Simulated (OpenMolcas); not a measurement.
# C2HCl2F3 (2,2-Dichloro-1,1,1-trifluoroethane): PBE50/ANO-RCC-VDZP (DKH3)

Aim: the vertical ionisation energy of C2HCl2F3 (2,2-Dichloro-1,1,1-trifluoroethane) at PBE50/ANO-RCC-VDZP (DKH3), from 2 runs. 

The results are computed with OpenMolcas 26.06.

## Step 1: The system as given

The species is C2HCl2F3 (8 atoms), meant as a singlet with charge 0. As SMILES, `FC(F)(F)C(Cl)Cl`. Geometry: relaxed at GFN2-xTB.

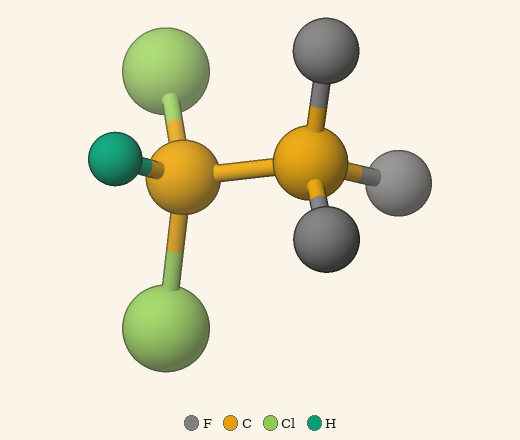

Viewed from a chosen angle; fluorine grey, carbon amber, chlorine green, hydrogen teal.

## Step 2: A single-point energy at PBE50/ANO-RCC-VDZP (DKH3)

Input file job.inp:

```
* C2HCl2F3 Kohn-Sham DFT
>>> EXPORT MOLCAS_PRINT=2
&GATEWAY
Coord
8
bohr
F     -0.41162014    -2.56483078     2.16961346
C      0.34047196    -1.42252913     0.04660065
F      2.81527619    -1.86961944    -0.18156489
F     -0.81307356    -2.55659158    -1.87150916
C     -0.18812224     1.42373856     0.16221409
Cl    -3.47737953     1.90117786     0.56903433
Cl     0.91496760     2.84600313    -2.66402251
H      0.81946084     2.24263248     1.76961513
Basis = ANO-RCC-VDZP
Group = NoSym
&SEWARD
Relativistic = R03O02
Expert
&SCF
KSDFT = HYB_GGA_XC_PBE50
PrOrbitals = 1 1
```

Launch:

```
$ export MOLCAS_MEM=1860
$ pymolcas job.inp > job.log
```

Output, shortened:

```text
--- Start Module: gateway ---
[...]
--- Stop Module: gateway /rc=_RC_ALL_IS_WELL_ ---
--- Start Module: seward ---
[...]
 ###    WARNING:  EXPERT option is ON!                                       ###
 ###############################################################################
               SEWARD will generate:
[...]
      Basis functions          111
--- Stop Module: seward /rc=_RC_ALL_IS_WELL_ ---
[...]
--- Start Module: scf ---
[...]
       Convergence after  12 Iterations
[...]
::    Total KS-DFT energy                           -1299.4835652474
[...]
      Total spin, S                                     0.0000000000
[...]
      Total electronic charge=   74.000000
      Total            charge=   -0.000000
[...]
      Dipole Moment (debye):
      Origin of the operator (angstrom)=   -0.1976    0.1235   -0.2325
                   X=  3.3284E-01               Y=  1.3877E+00               Z=  8.6403E-01           Total=  1.6683E+00
      Quadrupole Moment (debye*angstrom):
[...]
--- Stop Module: scf /rc=_RC_ALL_IS_WELL_ ---
[...]
```

Run time: 49 s. Hardware: 1 thread of Arm Neoverse V2, shared host; peak memory 0.67 GiB.

## Step 3: The doublet cation

Input file job.inp:

```
>>> EXPORT MOLCAS_PRINT=2

&GATEWAY
  COORD
  8
  bohr
  F     -0.41162014    -2.56483078     2.16961346
  C      0.34047196    -1.42252913     0.04660065
  F      2.81527619    -1.86961944    -0.18156489
  F     -0.81307356    -2.55659158    -1.87150916
  C     -0.18812224     1.42373856     0.16221409
  Cl    -3.47737953     1.90117786     0.56903433
  Cl     0.91496760     2.84600313    -2.66402251
  H      0.81946084     2.24263248     1.76961513
  BASIS
  ANO-RCC-VDZP
  GROUP
  NoSym

&SEWARD
  RELATIVISTIC
  R03O02
  EXPERT

&SCF
  UHF
  CHARGE
  1
  SPIN
  2
  KSDFT
  HYB_GGA_XC_PBE50
  PRORBITALS
  1 1
```

Launch:

```
$ export MOLCAS_MEM=1860
$ pymolcas job.inp > job.log
```

Output, shortened:

```text
--- Start Module: gateway ---
[...]
--- Stop Module: gateway /rc=_RC_ALL_IS_WELL_ ---
--- Start Module: seward ---
[...]
 ###    WARNING:  EXPERT option is ON!                                       ###
 ###############################################################################
               SEWARD will generate:
[...]
      Basis functions          111
--- Stop Module: seward /rc=_RC_ALL_IS_WELL_ ---
[...]
--- Start Module: scf ---
[...]
       Convergence after  35 Iterations
[...]
::    Total KS-DFT energy                           -1299.0322453347
[...]
      Total spin, S                                     0.5026451500
[...]
      Total electronic charge=   73.000000
      Total            charge=    1.000000
[...]
      Dipole Moment (debye):
      Origin of the operator (angstrom)=   -0.1976    0.1235   -0.2325
                   X= -8.6283E-01               Y=  5.1406E+00               Z=  2.3453E-01           Total=  5.2178E+00
      Center of Charge (angstrom)
[...]
--- Stop Module: scf /rc=_RC_ALL_IS_WELL_ ---
[...]
```

It took 92 s on 1 thread of Arm Neoverse V2, shared host; peak memory 0.67 GiB.

## Step 4: What came out

At PBE50/ANO-RCC-VDZP (DKH3):

| quantity | value |
| --- | --- |
| singlet C2HCl2F3: total energy | -1299.48357 Eh |
| singlet C2HCl2F3: dipole moment | 1.67 D |
| singlet C2HCl2F3: HOMO energy | -10.87 eV |
| singlet C2HCl2F3: LUMO energy | 0.24 eV |
| singlet C2HCl2F3: HOMO–LUMO gap | 11.11 eV |
| doublet cation: total energy | -1299.03225 Eh |
| doublet cation: HOMO energy (highest over α and β) | -16.57 eV |
| doublet cation: LUMO energy (lowest over α and β) | -13.56 eV |
| doublet cation: ⟨S²⟩ | 0.755 |
| vertical ionisation energy (to the doublet cation) | 12.281 eV |

What this shows: Removing an electron at fixed nuclei costs 12.28 eV (283 kcal/mol). The negative HOMO energy of the first species, 10.87 eV, lies 1.41 eV below that difference. Mulliken charges (singlet C2HCl2F3) run from -0.23 on F1 to +0.71 on C2. Mulliken charges (doublet cation) run from -0.17 on F3 to +0.69 on C2; they depend strongly on the basis.
